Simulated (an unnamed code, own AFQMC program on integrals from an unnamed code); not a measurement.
# N2H2 (singlet): AFQMC on the coupled-cluster ladder at scale of all distances = 1.000, cc-pVDZ, part 3 of 3

unnamed code, Gaussian basis, and an in-house AFQMC program on its integrals; all values are calculated; cc-pVDZ, frozen cores. Earlier steps stand in the parts before.

## Step 21: Phaseless AFQMC, CISD trial on UHF (settings varied)

It reads the integrals that the CCSD(T) run on this determinant wrote.

Run with:

```console
afqmc ham --method phaseless --trial cisd --walkers 40 --populations 1 --least-time 40 --time-step 0.0025 --steps-per-block 25 --equilibration-blocks 96 --max-blocks 320 --target-error 0.00084 --factor-cut 0.0001 --start determinant --seed 7752 --release-times 0.5,1,2 --release-step 0.02 --release-every 16 --taylor-order 8
```

Output:

```text
orbitals 36  electrons 6 6  factors 237 of 359
reference energy -109.97792862 Eh
CCSD correlation -0.33458203 Eh in 14 cycles, weight of the determinant in the CISD state 0.7736
energy of the start -110.312511 Eh
 block  time / (1/Eh)  mean weight  energy / Eh
     1     0.062  0.9995  -110.308458
     2     0.125  1.0008  -110.307528
     3     0.188  1.0007  -110.307096
     4     0.250  1.0006  -110.309344
     5     0.312  0.9989  -110.311400
     6     0.375  0.9997  -110.309524
     7     0.438  1.0021  -110.316085
     8     0.500  1.0009  -110.316301
     9     0.562  1.0000  -110.317064
    10     0.625  1.0009  -110.317929
    11     0.688  1.0002  -110.312171
    21     1.312  1.0002  -110.321631
    31     1.938  1.0017  -110.328546
    41     2.562  1.0009  -110.323974
    51     3.188  0.9997  -110.325891
    61     3.812  1.0011  -110.316889
    71     4.438  0.9992  -110.322075
    81     5.062  1.0011  -110.321773
    91     5.688  1.0010  -110.324479
   101     6.312  1.0005  -110.316232
   111     6.938  0.9999  -110.336651
   121     7.562  0.9997  -110.326381
   131     8.188  1.0008  -110.311361
   141     8.812  1.0010  -110.325693
   151     9.438  0.9996  -110.316303
   161    10.062  0.9998  -110.322807
   171    10.688  0.9993  -110.322092
   181    11.312  1.0010  -110.311936
   191    11.938  0.9996  -110.315935
   201    12.563  0.9984  -110.340924
   211    13.188  1.0024  -110.385411
   221    13.812  0.9993  -110.328925
   231    14.438  1.0012  -110.317987
   241    15.062  1.0002  -110.317531
   251    15.688  1.0005  -110.319896
   261    16.312  0.9984  -110.311594
   271    16.938  0.9984  -110.322570
   281    17.562  0.9988  -110.312738
   291    18.188  1.0000  -110.324031
   301    18.812  1.0003  -110.309992
   311    19.438  1.0018  -110.327846
   321    20.062  1.0001  -110.310083
   331    20.688  0.9987  -110.310396
   341    21.312  0.9990  -110.322921
   351    21.938  1.0012  -110.376841
   361    22.562  0.9999  -110.334140
   371    23.188  1.0020  -110.335899
   381    23.812  1.0010  -110.314611
   391    24.438  0.9990  -110.323117
   401    25.062  1.0015  -110.321558
   411    25.688  0.9983  -110.336180
blocks merged  error / Eh  count
     1  0.000735  320
     2  0.000992  160
     4  0.001350  80
     8  0.001658  40
    16  0.001893  20
    32  0.001799  10
released: time / (1/Eh)  energy / Eh  error  mean overlap
  0.50  -110.326015  0.002262  0.9755
  1.00  -110.322181  0.001776  0.9911
  2.00  -110.327924  0.003049  0.9505
energy -110.323161 +/- 0.001893 Eh
```

Energy -3002.0461 ± 0.0515 eV. The run doesn't count as converged. Caveats: constraint bias not in the error; error not settled; error above the target.

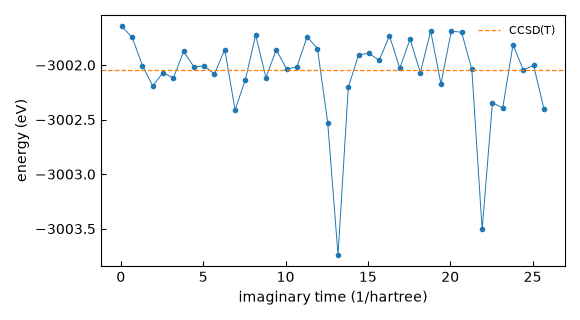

Block energies along the walk.

## Step 22: Phaseless AFQMC, CISD trial on UHF (settings varied)

It reads the integrals that the CCSD(T) run on this determinant wrote.

Run with:

```console
afqmc ham --method phaseless --trial cisd --walkers 80 --populations 1 --least-time 40 --time-step 0.04 --steps-per-block 25 --equilibration-blocks 3 --max-blocks 40 --target-error 0.00084 --factor-cut 0.0001 --start determinant --seed 3647 --taylor-order 8
```

Output:

```text
orbitals 36  electrons 6 6  factors 237 of 359
reference energy -109.97792862 Eh
CCSD correlation -0.33458203 Eh in 14 cycles, weight of the determinant in the CISD state 0.7736
energy of the start -110.312511 Eh
 block  time / (1/Eh)  mean weight  energy / Eh
     1     1.000  0.9956  -110.317950
     2     2.000  0.9975  -110.326419
     3     3.000  1.0022  -110.320233
     4     4.000  1.0089  -110.333400
     5     5.000  1.0121  -110.322496
     6     6.000  1.0337  -110.330359
     7     7.000  1.0008  -110.334352
     8     8.000  0.9925  -110.361577
     9     9.000  0.9890  -110.323644
    10    10.000  1.0082  -110.318842
    11    11.000  0.9789  -110.318207
    12    12.000  0.9893  -110.325995
    13    13.000  1.0018  -110.324317
    14    14.000  1.0115  -110.327879
    15    15.000  1.0078  -110.332207
    16    16.000  0.9940  -110.322386
    17    17.000  0.9974  -110.317534
    18    18.000  0.9999  -110.322836
    19    19.000  1.0047  -110.325883
    20    20.000  1.0040  -110.330323
    21    21.000  0.9821  -110.344543
    22    22.000  1.0072  -110.331721
    23    23.000  1.0304  -110.324777
    24    24.000  1.0094  -110.336463
    25    25.000  0.9944  -110.322132
    26    26.000  0.9977  -110.328155
    27    27.000  1.0159  -110.340100
    28    28.000  0.9997  -110.316172
    29    29.000  0.9963  -110.323091
    30    30.000  0.9959  -110.314589
    31    31.000  1.0062  -110.319631
    32    32.000  1.0172  -110.323326
    33    33.000  1.0013  -110.307238
    34    34.000  1.0135  -110.315345
    35    35.000  0.9890  -110.322864
    36    36.000  1.0041  -110.322082
    37    37.000  1.0193  -110.319759
    38    38.000  0.9822  -110.317654
    39    39.000  0.9824  -110.323799
    40    40.000  0.9858  -110.331797
    41    41.000  1.0015  -110.317601
    42    42.000  0.9894  -110.327710
    43    43.000  0.9954  -110.311393
blocks merged  error / Eh  count
     1  0.001515  40
     2  0.001632  20
     4  0.001849  10
energy -110.325356 +/- 0.001632 Eh
```

Energy -3002.1059 ± 0.0444 eV. The run doesn't count as converged. Caveats: constraint bias not in the error; error not settled; error above the target.

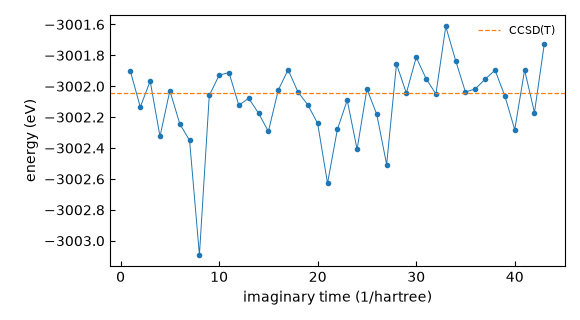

Block energies along the walk.

## Step 23: All levels side by side

On the RHF determinant, counted from CCSDT(Q) (a yardstick, not exact):

```tsv
level	energy (eV)	from CCSDT(Q) (kcal/mol)	statistical error (kcal/mol)
HF	-2992.6072	+218.80	
MP2	-3001.1439	+21.94	
CCSD	-3001.7639	+7.64	
CCSD(T)	-3002.0541	+0.95	
CCSDT(Q)	-3002.0954	0.00	
Phaseless AFQMC, CISD trial, step 0.005, 60 walkers	-3002.0775	+0.41	0.35
Free-projection AFQMC, CISD trial, step 0.03, 60 walkers	-3002.1226	-0.63	0.69
```

On the UHF determinant, counted from CCSDT(Q) (a yardstick, not exact):

```tsv
level	energy (eV)	from CCSDT(Q) (kcal/mol)	statistical error (kcal/mol)
HF	-2992.6519	+217.80	
MP2	-3000.9401	+26.67	
CCSD	-3001.7564	+7.84	
CCSD(T)	-3002.0427	+1.24	
CCSDT(Q)	-3002.0964	0.00	
Phaseless AFQMC, CISD trial, step 0.005, 60 walkers	-3002.0754	+0.48	0.49
Phaseless AFQMC, single-determinant trial, step 0.005, 120 walkers	-3002.0718	+0.57	2.24
```

The functionals' totals stand on their own zeros and serve differences with other points: PBE -3006.414 eV; r2SCAN -3008.145 eV; PBE0 -3006.420 eV; B3LYP -3009.861 eV; wB97M-V -3008.764 eV; B2PLYP -3006.898 eV.

## Step 24: Outcome

This closing draws on all 3 parts.

```
                                                      quantity                  value
                                  CCSD(T) on RHF from CCSDT(Q)         +0.95 kcal/mol
              Phaseless AFQMC, CISD trial on RHF from CCSDT(Q)  +0.41 ± 0.35 kcal/mol
        Free-projection AFQMC, CISD trial on RHF from CCSDT(Q)  -0.63 ± 0.69 kcal/mol
                                  CCSD(T) on UHF from CCSDT(Q)         +1.24 kcal/mol
              Phaseless AFQMC, CISD trial on UHF from CCSDT(Q)  +0.48 ± 0.49 kcal/mol
Phaseless AFQMC, single-determinant trial on UHF from CCSDT(Q)  +0.57 ± 2.24 kcal/mol
```

**Reading.** On RHF the phaseless walk with the CISD trial lies +0.41 kcal/mol from CCSDT(Q), within three error bars. Free projection has no constraint; at the last time it gives -0.63 ± 0.69 kcal/mol. On UHF the phaseless walk with the CISD trial lies +0.48 kcal/mol from CCSDT(Q), within three error bars. Error bars are statistical and leave out the constraint, the time step and what remains of the start.
